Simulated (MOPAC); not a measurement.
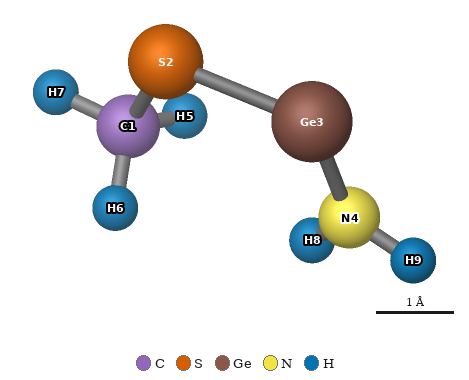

*The starting structure (ball-and-stick view, seen at a tilt; atoms are numbered from 1 in the order of the input). Sticks mark near contacts.*

Bond lengths as drawn: C–H 1.09 to 1.10 Å, C–S 1.81 Å, Ge–N 1.74 Å, Ge–S 2.23 Å and H–N 1.01 Å.

Geometry relaxation of CH₅GeNS (charge +1) (part 1 of 4)

- system: CH₅GeNS, charge +1, multiplicity 2
- method: PM6-DH+, unrestricted, dispersion DH+ (MOPAC 23.2.5)

The geometry was optimised with PM6-DH+.

Input (mol.mop)
```
PM6-DH+ DISP GNORM=0.05 CHARGE=1 DOUBLET CYCLES=300 AUX(PRECISION=9) THREADS=1
CH5GeNS

C -0.258250 1 1.073045 1 -1.040696 1
S 1.460200 1 0.526358 1 -0.870641 1
Ge 1.701209 1 -1.048193 1 0.690210 1
N 0.098963 1 -1.306845 1 1.320661 1
H -0.914361 1 0.256583 1 -1.353659 1
H -0.635931 1 1.517897 1 -0.116329 1
H -0.279423 1 1.844978 1 -1.822749 1
H -0.749374 1 -0.838815 1 1.033402 1
H -0.141741 1 -1.964675 1 2.050693 1
```

Command:
```bash
mopac mol.mop
```

The program's output
```
MOPAC v23.2.5
PM6-DH+ CALCULATION RESULTS

 *  PM6-DH+    - CORRECT DISPERSION AND HYDROGEN BOND TERMS USING PM6-DH+
 *  DOUBLET    - SPIN STATE DEFINED AS A DOUBLET
 *
 *
 *
 *                 CHARGE ON SYSTEM = +1
 *
 *
 *
 *  THREADS=1  - MULTI-THREADING NOT USED
 *  CYCLES=    - DO A MAXIMUM OF 300 STEPS
 *  GNORM      - EXIT WHEN GRADIENT NORM DROPS BELOW 0.050
 *  AUX        - OUTPUT AUXILIARY INFORMATION
 *  DISP       - PRINT DISPERSION AND HYDROGEN BOND ENERGIES
PM6-DH+ DISP GNORM=0.05 CHARGE=1 DOUBLET CYCLES=300 AUX(PRECISION=9) THREADS=1
 CH5GeNS

   ATOM   CHEMICAL          X               Y               Z
  NUMBER   SYMBOL      (ANGSTROMS)     (ANGSTROMS)     (ANGSTROMS)

     1       C         -0.25825000  *   1.07304500  *  -1.04069600  *
     2       S          1.46020000  *   0.52635800  *  -0.87064100  *
     3      Ge          1.70120900  *  -1.04819300  *   0.69021000  *
     4       N          0.09896300  *  -1.30684500  *   1.32066100  *
     5       H         -0.91436100  *   0.25658300  *  -1.35365900  *
     6       H         -0.63593100  *   1.51789700  *  -0.11632900  *
     7       H         -0.27942300  *   1.84497800  *  -1.82274900  *
     8       H         -0.74937400  *  -0.83881500  *   1.03340200  *
     9       H         -0.14174100  *  -1.96467500  *   2.05069300  *

          CARTESIAN COORDINATES

    NO.       ATOM           X           Y           Z

     1         C         -0.2582      1.0730     -1.0407
     2         S          1.4602      0.5264     -0.8706
     3        Ge          1.7012     -1.0482      0.6902
     4         N          0.0990     -1.3068      1.3207
     5         H         -0.9144      0.2566     -1.3537
     6         H         -0.6359      1.5179     -0.1163
     7         H         -0.2794      1.8450     -1.8227
     8         H         -0.7494     -0.8388      1.0334
     9         H         -0.1417     -1.9647      2.0507

 "Third-Generation Hydrogen-Bonding Corrections for Semiempirical QM Methods and Force Fields"

           Empirical Formula: C H5 N S Ge  =     9 atoms

      MOLECULAR POINT GROUP   :   Cs

 DOUBLET STATE CALCULATION

          UHF CALCULATION, NO. OF ALPHA ELECTRONS =   12
                           NO. OF BETA  ELECTRONS =   11

          Geometry optimization using EF

          *********************************************
          *                                           *
          *                 WARNING                   *
          *                                           *
          *********************************************

          Dispersion parameters missing for Germanium

          *********************************************
          *                                           *
          *              END OF WARNING               *
          *                                           *
          *********************************************

          DIAGONAL MATRIX USED AS START HESSIAN
```

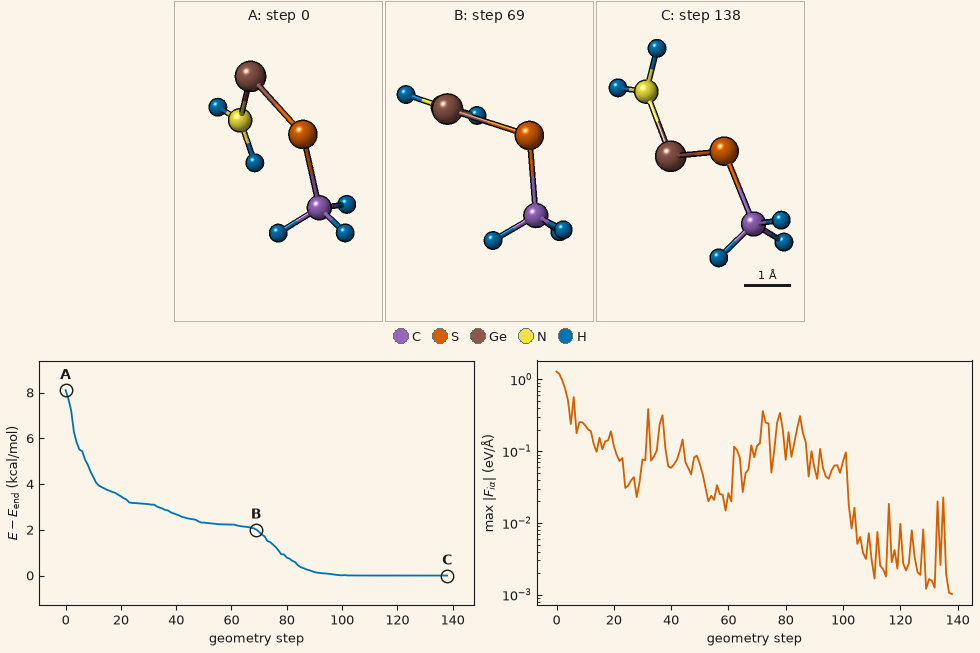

*Frames of the relaxation (ball-and-stick view, seen at an oblique angle) above the curves, on which the letters mark them (steps are counted from 0).*

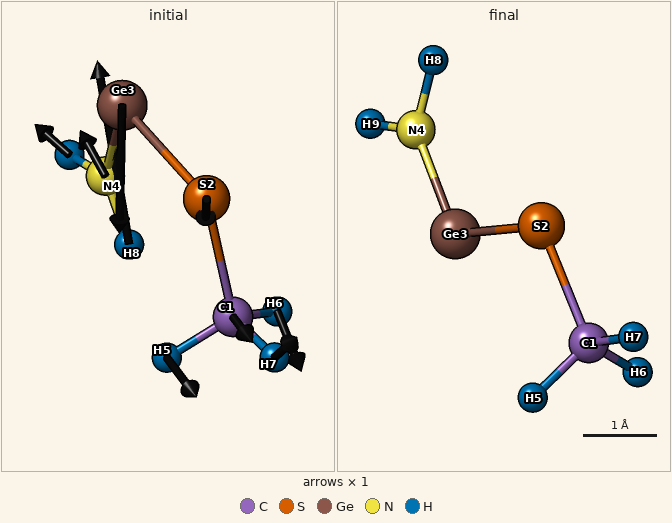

*Before (left) and after (right) the relaxation, at one scale (ball-and-stick view, seen at an oblique angle). The black arrows give the displacements, at true length.*

The energy falls by 8.11 kcal/mol in 138 geometry steps. The largest force component goes from 1.3 to 0.001 eV/Å. H8 moves most after the best rigid fit: 2.58 Å. By element the largest moves are H 2.58 Å, Ge 2.07 Å, N 0.81 Å, S 0.76 Å, C 0.60 Å. Among the contacts that change: S2–Ge3 2.230 → 2.164 Å, Ge3–N4 1.741 → 1.690 Å, C1–S2 1.811 → 1.781 Å, N4–H8 1.011 → 1.028 Å. Among the angles that change: S2–Ge3–N4 105.0° → 118.7°, C1–S2–Ge3 112.4° → 109.0°, H5–C1–H7 108.0° → 105.7°. (Atoms are counted from 1 in the order of the input.)

```
 CYCLE:     1 TIME:   0.008 TIME LEFT:  2.00D  GRAD.:    51.249 HEAT:  184.3115
 CYCLE:     2 TIME:   0.008 TIME LEFT:  2.00D  GRAD.:    54.783 HEAT:  183.9276
 CYCLE:     3 TIME:   0.008 TIME LEFT:  2.00D  GRAD.:    55.832 HEAT:  183.4198
 CYCLE:     4 TIME:   0.000 TIME LEFT:  2.00D  GRAD.:    32.516 HEAT:  182.4846
 CYCLE:     5 TIME:   0.008 TIME LEFT:  2.00D  GRAD.:    25.906 HEAT:  182.0237
 CYCLE:     6 TIME:   0.000 TIME LEFT:  2.00D  GRAD.:    16.459 HEAT:  181.7090
 CYCLE:     7 TIME:   0.008 TIME LEFT:  2.00D  GRAD.:    25.100 HEAT:  181.6470
 CYCLE:     8 TIME:   0.000 TIME LEFT:  2.00D  GRAD.:    10.460 HEAT:  181.2839
 CYCLE:     9 TIME:   0.008 TIME LEFT:  2.00D  GRAD.:    10.376 HEAT:  181.0518
 CYCLE:    10 TIME:   0.008 TIME LEFT:  2.00D  GRAD.:    14.260 HEAT:  180.7529
[... 119 lines of further cycles ...]
 CYCLE:   130 TIME:   0.008 TIME LEFT:  2.00D  GRAD.:     0.060 HEAT:  176.2050
 CYCLE:   131 TIME:   0.000 TIME LEFT:  2.00D  GRAD.:     0.087 HEAT:  176.2050
 CYCLE:   132 TIME:   0.008 TIME LEFT:  2.00D  GRAD.:     0.076 HEAT:  176.2049
 CYCLE:   133 TIME:   0.000 TIME LEFT:  2.00D  GRAD.:     0.065 HEAT:  176.2049
 CYCLE:   134 TIME:   0.008 TIME LEFT:  2.00D  GRAD.:     0.969 HEAT:  176.2054
 CYCLE:   135 TIME:   0.000 TIME LEFT:  2.00D  GRAD.:     0.161 HEAT:  176.2049
 CYCLE:   136 TIME:   0.008 TIME LEFT:  2.00D  GRAD.:     1.066 HEAT:  176.2063
 CYCLE:   137 TIME:   0.000 TIME LEFT:  2.00D  GRAD.:     0.081 HEAT:  176.2049
 CYCLE:   138 TIME:   0.008 TIME LEFT:  2.00D  GRAD.:     0.060 HEAT:  176.2049
 CYCLE:   139 TIME:   0.000 TIME LEFT:  2.00D  GRAD.:     0.049 HEAT:  176.2049

     GRADIENT =  0.04930 IS LESS THAN CUTOFF =  0.05000

 -------------------------------------------------------------------------------
 PM6-DH+ DISP GNORM=0.05 CHARGE=1 DOUBLET CYCLES=300 AUX(PRECISION=9) THREADS=1
 CH5GeNS

     GEOMETRY OPTIMISED USING EIGENVECTOR FOLLOWING (EF).
     SCF FIELD WAS ACHIEVED

                              PM6-DH+ CALCULATION

          FINAL HEAT OF FORMATION =        176.20488 KCAL/MOL =     737.24121 KJ/MOL

          TOTAL ENERGY            =     -14240.35436 KCAL/MOL = ELECTRONIC ENERGY + CORE-CORE REPULSION
          ENERGY OF ATOMS         =      14416.79302 KCAL/MOL
                              SUM =        176.43866 KCAL/MOL
          DISPERSION ENERGY       =         -0.23378 KCAL/MOL
                              SUM =        176.20488 KCAL/MOL = FINAL HEAT OF FORMATION

          TOTAL ENERGY            =       -617.52021 EV
          ELECTRONIC ENERGY       =      -1844.45819 EV
          CORE-CORE REPULSION     =       1226.93798 EV
          COSMO AREA              =        129.41 SQUARE ANGSTROMS
          COSMO VOLUME            =        119.75 CUBIC ANGSTROMS

          GRADIENT NORM           =          0.04930          =       0.01643 PER ATOM
          IONIZATION POTENTIAL    =         13.092479 EV
          ALPHA SOMO LUMO (EV)    =        -13.092 -5.319
          BETA  SOMO LUMO (EV)    =        -13.744 -7.098
          NO. OF ALPHA ELECTRONS  =         12
          NO. OF BETA  ELECTRONS  =         11
          MOLECULAR WEIGHT        =        135.7072         POINT GROUP:  C1

          MOLECULAR DIMENSIONS (Angstroms)

            Atom       Atom       Distance
            H     9    H     7     6.56044
            H     8    H     5     2.86525
            S     2    H     6     1.62477

          SCF CALCULATIONS        =        160

          WALL-CLOCK TIME         =      0.727 SECONDS
          COMPUTATION TIME        =      0.712 SECONDS

   ATOM   CHEMICAL          X               Y               Z
  NUMBER   SYMBOL      (ANGSTROMS)     (ANGSTROMS)     (ANGSTROMS)

     1       C          0.29818389  *   1.17665758  *  -1.79705963  *
     2       S          1.03917160  *   0.90084638  *  -0.20079236  *
     3      Ge          0.67568156  *  -1.14545112  *   0.40216766  *
     4       N          1.06582507  *  -1.60864344  *   1.98021307  *
     5       H          0.73692025  *   0.56792681  *  -2.60460471  *
     6       H         -0.79611387  *   1.05270191  *  -1.81546589  *
     7       H          0.48863806  *   2.23495264  *  -2.08168455  *
     8       H          1.38846554  *  -1.00121770  *   2.74465495  *
     9       H          1.01380951  *  -2.55771519  *   2.36735427  *

                             CARTESIAN COORDINATES

   1    C        0.298183886     1.176657580    -1.797059633
   2    S        1.039171596     0.900846380    -0.200792357
   3   Ge        0.675681563    -1.145451124     0.402167657
   4    N        1.065825070    -1.608643437     1.980213075
   5    H        0.736920248     0.567926811    -2.604604711
   6    H       -0.796113866     1.052701913    -1.815465890
   7    H        0.488638062     2.234952641    -2.081684546
   8    H        1.388465542    -1.001217700     2.744654946
   9    H        1.013809511    -2.557715186     2.367354274

           Empirical Formula: C H5 N S Ge  =     9 atoms

      MOLECULAR POINT GROUP   :   C1

          ALPHA EIGENVALUES
 -35.40951 -34.61534 -27.65806 -22.86405 -21.58879 -19.06788 -18.81714 -17.56880
 -16.38395 -15.83829 -13.90933 -13.09248  -5.31852  -5.10067  -4.34456  -3.65452
  -2.84613  -2.75564  -2.48822  -2.43344  -1.59769   0.82823   1.06278   1.17105
   1.58954   2.03340

           BETA EIGENVALUES
 -35.32800 -33.19278 -27.24528 -22.51899 -21.44888 -18.86766 -18.78882 -17.49498
 -15.81030 -15.34233 -13.74402  -7.09793  -5.16369  -4.85168  -4.01912  -3.47640
  -3.11644  -2.61694  -2.50047  -2.41571  -1.51817   0.92054   1.07466   1.18064
   1.68163   2.04138

              NET ATOMIC CHARGES AND DIPOLE CONTRIBUTIONS

  ATOM NO.   TYPE          CHARGE      No. of ELECS.   s-Pop       p-Pop       d-Pop
    1          C          -0.533637        4.5336     1.10479     3.42885
    2          S          -0.055859        6.0559     1.90966     3.99479     0.15141
    3         Ge           1.059608        2.9404     1.49574     1.44466
    4          N          -0.683081        5.6831     1.51006     4.17302
    5          H           0.210731        0.7893     0.78927
    6          H           0.208197        0.7918     0.79180
    7          H           0.227837        0.7722     0.77216
    8          H           0.280005        0.7200     0.72000
    9          H           0.286200        0.7138     0.71380
 DIPOLE           X         Y         Z       TOTAL
 POINT-CHG.    -1.027    -2.391    -0.548     2.660
 HYBRID         0.574     1.027     1.201     1.681
 SUM           -0.452    -1.364     0.653     1.579

          ATOMIC ORBITAL ELECTRON POPULATIONS

     Atom    s        px        py        pz      x^2-y^2     xz        z^2       yz        xy
    1  C   1.10479   1.18519   1.23356   1.01010
    2  S   1.90966   1.66156   1.14197   1.19125   0.02294   0.03649   0.03621   0.02337   0.03241
    3 Ge   1.49574   0.41142   0.44409   0.58914
    4  N   1.51006   1.65296   1.25177   1.26829
    5  H   0.78927
    6  H   0.79180
    7  H   0.77216
    8  H   0.72000
    9  H   0.71380

                    (SZ)    =    0.500000
                    (S**2)  =    0.762846

          ATOMIC ORBITAL SPIN POPULATIONS

    Atom   Total    s     px     py     pz   x^2-y^2  xz     z^2    yz     xy
         Atomic
    1  C -0.0092 -0.001 -0.001  0.000 -0.008
    2  S  0.4415  0.008  0.037  0.395  0.013 -0.001 -0.004 -0.004  0.007 -0.009
    3 Ge  0.4967  0.189  0.050  0.177  0.080
    4  N  0.0275  0.013 -0.001 -0.000  0.016
    5  H  0.0043  0.004
    6  H  0.0026  0.003
    7  H  0.0061  0.006
    8  H  0.0345  0.034
    9  H -0.0040 -0.004

 *                    *
 * JOB ENDED NORMALLY *
 *                    *

 TOTAL JOB TIME:             0.73 SECONDS

 == MOPAC DONE ==
```

Trajectory as extended XYZ (Å, eV, eV/Å), 84 of the 139 frames kept, from step=0 to step=138
```
9
Properties=species:S:1:pos:R:3:forces:R:3 step=0 energy=7.99250
C    -0.2582    1.0730   -1.0407    0.8294  -0.6207   0.4466
S     1.4602    0.5264   -0.8706   -0.0557   0.0230  -0.0098
Ge    1.7012   -1.0482    0.6902   -1.1483   0.4564  -0.2072
N     0.0990   -1.3068    1.3207    1.2872  -0.1260  -0.1628
H    -0.9144    0.2566   -1.3537   -0.1871  -0.0117  -0.1424
H    -0.6359    1.5179   -0.1163   -0.1455   0.1812   0.0457
H    -0.2794    1.8450   -1.8227   -0.0384   0.1687  -0.1644
H    -0.7494   -0.8388    1.0334   -0.3036   0.0840  -0.0176
H    -0.1417   -1.9647    2.0507   -0.2380  -0.1548   0.2119
9
Properties=species:S:1:pos:R:3:forces:R:3 step=2 energy=7.95383
C    -0.2132    1.0315   -1.0320   -0.5763   0.4321   0.9726
S     1.4724    0.5172   -0.8544    0.3276   0.2184  -0.3719
Ge    1.6576   -1.0166    0.6611   -0.1491   0.0686  -0.0229
N     0.1438   -1.3305    1.3453   -0.9526   0.7038  -0.5493
H    -0.9185    0.2603   -1.3757    0.0789   0.0057   0.0093
H    -0.6406    1.5360   -0.0980    0.3460  -0.4535  -0.7838
H    -0.2759    1.8372   -1.7970    0.1481  -0.0531  -0.0486
H    -0.7571   -0.8362    1.0348    0.8054  -0.5043   0.3481
H    -0.1497   -1.9663    2.0605   -0.0280  -0.4177   0.4465
9
Properties=species:S:1:pos:R:3:forces:R:3 step=3 energy=7.91328
C    -0.2215    1.0413   -1.0153    0.1602  -0.7462  -0.0135
S     1.4790    0.5190   -0.8680    0.1992   0.1053  -0.1243
Ge    1.6615   -1.0166    0.6662   -0.4323   0.1822  -0.1173
N     0.1261   -1.3268    1.3345    0.0928  -0.0052   0.0618
H    -0.9159    0.2592   -1.3715    0.0815   0.0061   0.0344
H    -0.6370    1.5216   -0.1460   -0.1915   0.1785   0.6169
H    -0.2732    1.8220   -1.7696    0.0865   0.4613  -0.5919
H    -0.7437   -0.8556    1.0586   -0.0603   0.0031  -0.0179
H    -0.1479   -1.9741    2.0694    0.0640  -0.1850   0.1519
9
Properties=species:S:1:pos:R:3:forces:R:3 step=5 energy=7.87965
C    -0.2136    1.0293   -1.0059   -0.0944   0.1297  -0.2395
S     1.4940    0.5265   -0.8774    0.0122   0.0798  -0.0744
Ge    1.6454   -1.0078    0.6597   -0.2320   0.1121  -0.0630
N     0.1295   -1.3406    1.3501   -0.1938   0.2171  -0.1704
H    -0.9127    0.2540   -1.3707    0.1591   0.0490   0.0979
H    -0.6369    1.5179   -0.1141    0.0890  -0.0817  -0.0083
H    -0.2667    1.8262   -1.7992    0.0901  -0.1685   0.1574
H    -0.7446   -0.8612    1.0588    0.0993  -0.1687   0.1497
H    -0.1447   -1.9878    2.0834    0.0704  -0.1689   0.1506
9
Properties=species:S:1:pos:R:3:forces:R:3 step=7 energy=7.86121
C    -0.2064    1.0269   -1.0102    0.0603  -0.0757   0.1118
S     1.5095    0.5329   -0.8841   -0.0412   0.0473  -0.0590
Ge    1.6283   -0.9972    0.6512   -0.1522   0.0434  -0.0116
N     0.1286   -1.3524    1.3618   -0.0554   0.0268   0.0161
H    -0.9030    0.2498   -1.3533    0.0733  -0.0850  -0.0289
H    -0.6303    1.5022   -0.1147    0.0809  -0.0007   0.0737
H    -0.2574    1.8137   -1.7860    0.0255   0.1424  -0.1754
H    -0.7430   -0.8825    1.0921   -0.1700  -0.0246   0.0522
H    -0.1359   -2.0077    2.1016    0.1788  -0.0739   0.0210
9
Properties=species:S:1:pos:R:3:forces:R:3 step=8 energy=7.85115
C    -0.1997    1.0251   -1.0058    0.0073  -0.0199  -0.1290
S     1.5197    0.5395   -0.8929   -0.0744  -0.0153   0.0326
Ge    1.6166   -0.9906    0.6469   -0.1432   0.0354  -0.0103
N     0.1262   -1.3622    1.3724    0.0690   0.0721  -0.0553
H    -0.8951    0.2413   -1.3496    0.1329  -0.0017   0.0000
H    -0.6240    1.4920   -0.1072    0.0901   0.0317   0.0395
H    -0.2507    1.8114   -1.7960   -0.0069  -0.0003   0.0257
H    -0.7471   -0.8962    1.1150   -0.2545   0.0102   0.0386
H    -0.1252   -2.0230    2.1091    0.1797  -0.1121   0.0581
9
Properties=species:S:1:pos:R:3:forces:R:3 step=10 energy=7.82804
C    -0.1756    1.0165   -1.0084    0.0059   0.0642  -0.1686
S     1.5538    0.5596   -0.9114   -0.0684  -0.1326   0.1448
Ge    1.5702   -0.9664    0.6264   -0.0101  -0.0645   0.0613
N     0.1259   -1.3904    1.4094   -0.0276   0.0714  -0.0678
H    -0.8554    0.2146   -1.3372    0.0881   0.0376  -0.0615
H    -0.5916    1.4603   -0.0925    0.0647   0.1013  -0.0676
H    -0.2288    1.8013   -1.8055   -0.1161  -0.0562   0.1432
H    -0.7785   -0.9470    1.2212   -0.1656   0.0374   0.0146
H    -0.0685   -2.0880    2.1344    0.2291  -0.0587   0.0016
```

Hardware used: one thread of Arm Neoverse N1. The host was shared with other jobs.
